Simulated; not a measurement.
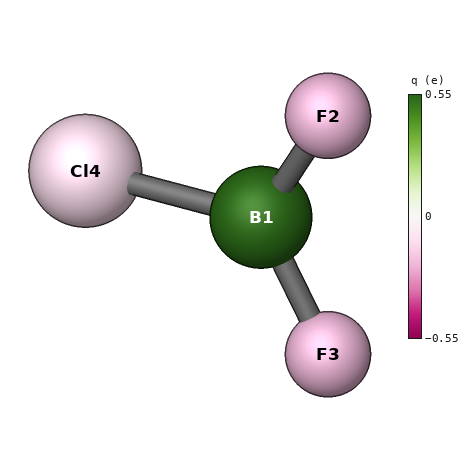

Atoms are coloured by their Mulliken charges. The computed structure is the end point of a PBE0-D4/def2-TZVP optimisation. Method: RKS PBE0-D4/def2-TZVP.

Give the Mulliken charges atom by atom.

| atom | value (e) |
| --- | --- |
| B1 | 0.53 |
| F2 | −0.21 |
| F3 | −0.21 |
| Cl4 | −0.11 |

Mulliken values depend strongly on the basis set and can even reverse the polarity of a bond.

Cost: the PBE0-D4/def2-TZVP relaxation behind this (4 atoms in its input) needed 4.7 s of wall time on 4 threads of Arm Neoverse V2. The host was shared, so the time is rough. The program was a development build.
